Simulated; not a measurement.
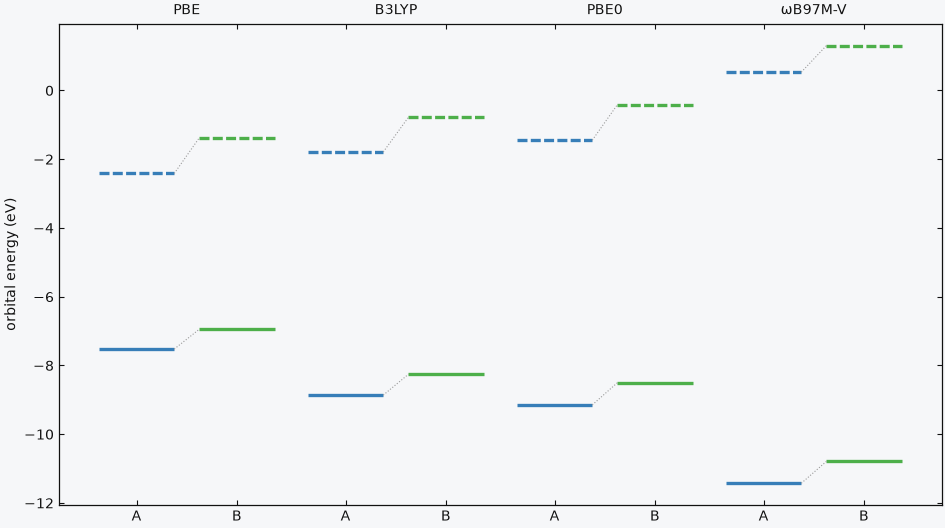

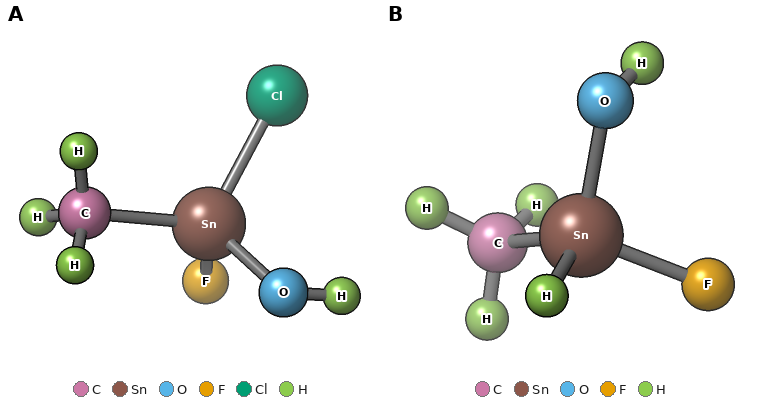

One change: A, CH₄ClFOSn (SMILES [CH3][Sn@@]([OH])([F])[Cl]), becomes B, CH₅FOSn (SMILES [CH3][Sn@H]([OH])[F]). Cl on Sn is replaced by H. HOMO (solid) and LUMO (dashed) computed in def2-TZVPP at PBE0-D4/def2-TZVP geometries, both minima by their frequencies, gas phase. Empty levels above zero depend strongly on the basis.

What does the change do to HOMO and LUMO?

PBE: the HOMO rises by 0.58 eV, the LUMO rises by 1.04 eV, and the separation goes from 5.11 to 5.57 eV. B3LYP: the HOMO rises by 0.60 eV, the LUMO rises by 1.01 eV, and the separation goes from 7.07 to 7.47 eV. PBE0: the HOMO rises by 0.65 eV, the LUMO rises by 1.03 eV, and the separation goes from 7.70 to 8.09 eV. ωB97M-V: the HOMO rises by 0.64 eV, the LUMO rises by 0.77 eV, and the separation goes from 11.96 to 12.09 eV.

Do the functionals agree on the effect?

They agree on the direction for both levels; the HOMO shift lies between 0.58 and 0.65 eV and the LUMO shift between 0.77 and 1.04 eV, while the separations themselves differ by up to 6.9 eV between functionals.

Note: core potentials past krypton; spin-orbit coupling is left out, and with Sn it can shift these values.
